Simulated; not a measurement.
# Structure: YI₃ bilayer

YI₃ bilayer; a = 7.455 Å in the plane. The picture shows the structure after relaxing cell and atoms with PBE with D3(BJ) dispersion.

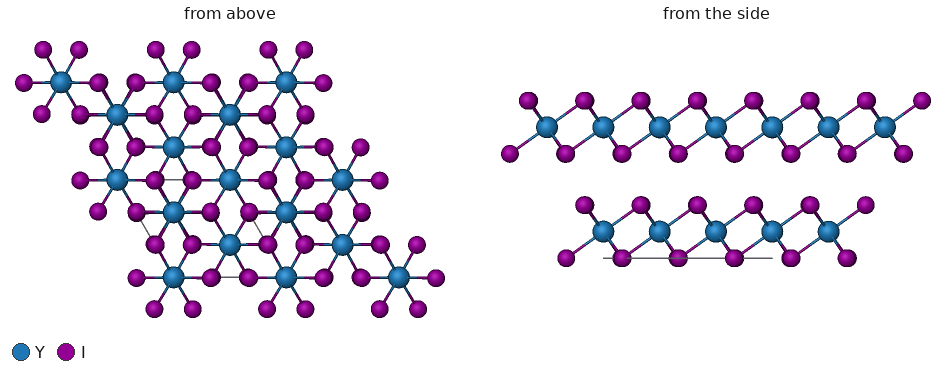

Two layers lie on one another. The gap between them, from the highest nuclei of one to the lowest of the next, measures 3.40 Å, and no bonds cross it. The closest atoms on its two sides are 4.19 Å apart. Each Y has six I neighbours, 3.02 Å away, at the corners of an octahedron. Seen from above, the upper and lower neighbours of Y show at different places, turned by about 60°, which tells the octahedron from a prism.

Cost of the run (cell relaxation, PBE-D3(BJ), YI3, 16 atoms, k-mesh 6×6×1, cutoff 420 eV): 7.2 min of wall time on 4 threads of Intel Xeon Platinum 8259CL at 2.50GHz (Skylake/Cascade Lake), shared host.
